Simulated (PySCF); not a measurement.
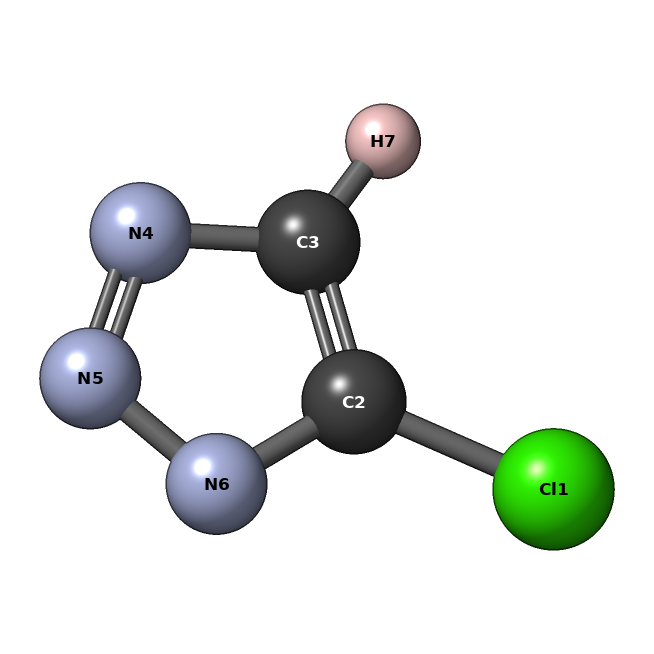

The species has charge −1 and is a spin singlet. The geometry was computed by an optimisation with GFN2-xTB. No frequency run is at hand to confirm it as a minimum. Properties computed with delta-SCF UKS SCAN, pcX-2 on the ionised atom, pcseg-1 elsewhere, spin-free X2C (PySCF 2.14.0).

Give the core-electron binding energies (to vacuum; p and d levels without spin–orbit splitting) of Cl1 1s, Cl1 2p, C2 1s, C3 1s, N4 1s, N5 1s, N6 1s.

```json
{"atom": "Cl1", "level": "1s", "binding energy (eV)": "2824.6"}
{"atom": "Cl1", "level": "2p", "binding energy (eV)": "202.5"}
{"atom": "C2", "level": "1s", "binding energy (eV)": "286.9"}
{"atom": "C3", "level": "1s", "binding energy (eV)": "285.7"}
{"atom": "N4", "level": "1s", "binding energy (eV)": "399.5"}
{"atom": "N5", "level": "1s", "binding energy (eV)": "400.0"}
{"atom": "N6", "level": "1s", "binding energy (eV)": "399.6"}
```

Timing: the PySCF run behind this (7 atoms in its input) took 30 s (wall time) on one thread of Arm Neoverse V1, with a peak memory of 0.43 GiB. The host was shared with other jobs.
